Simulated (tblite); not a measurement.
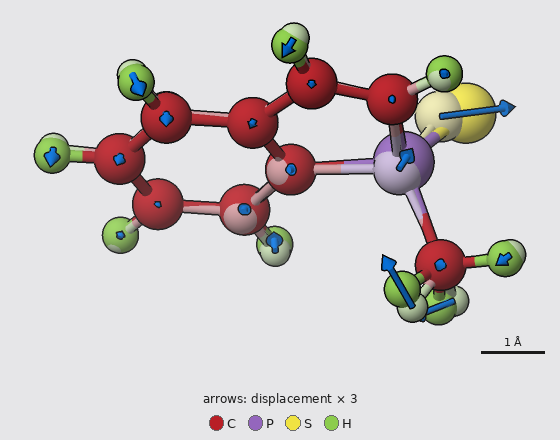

This is a relaxation of C9H9PS. The starting structure is drawn faded, the final one solid; blue arrows show the displacements, magnified 3 times. The two geometries are superimposed by the best rigid fit.

The picture is a ball-and-stick view, seen from a free direction.

Level of theory: GFN2-xTB geometry optimisation, gas phase (tblite 0.8.0). 

What happened in the run?

Answer. After 64 geometry steps the energy has fallen by 168.4 kJ/mol. The atom that moves furthest after the best rigid fit is the S atom (0.48 Å). By element the largest moves are S 0.48 Å, H 0.37 Å, P 0.19 Å, C 0.10 Å. Among the contacts that change: P–S 1.726 → 1.940 Å, C–P 1.750 → 1.839 Å, C–H 1.136 → 1.090 Å, C–C 1.419 → 1.454 Å. Bond angles that change, for instance: S–P–C 106.4° → 117.9°, C–P–C 115.2° → 106.6°, S–P–C 109.6° → 117.2°.

Time and hardware: the GFN2-xTB geometry optimisation behind this (20 atoms in its input) took 0.67 s (wall time) on one thread of Arm Neoverse V1, with a peak memory of 0.18 GiB. The host was shared with other jobs.
